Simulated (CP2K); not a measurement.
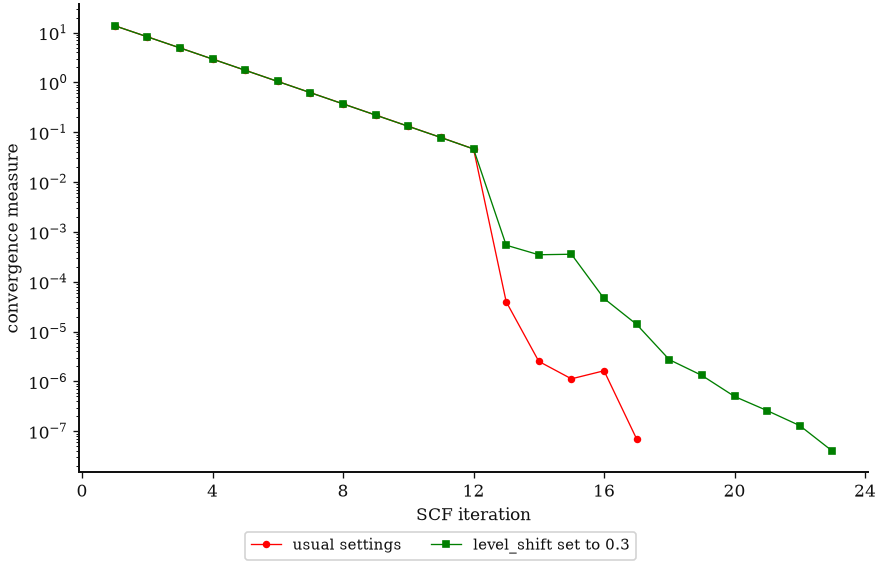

Two SCF runs that differ in one setting.
- system: FH3Sn (SMILES [F][SnH3])
- method: CP2K, RKS CAM-B3LYP, x2c-TZVPall

> Which runs converged, and in how many iterations?

“usual settings” converged in 17 iterations. “level_shift set to 0.3” converged in 23 iterations. A level shift pushes the empty orbitals up, which shortens each step: safer, but slower. Both end at the same energy within 1 meV.

Two timed runs behind this (inputs of 5 atoms; both unconverged or failed) lasted 20 min of wall time each, on one thread of Arm Neoverse V1. The hosts were shared, so the times are rough.
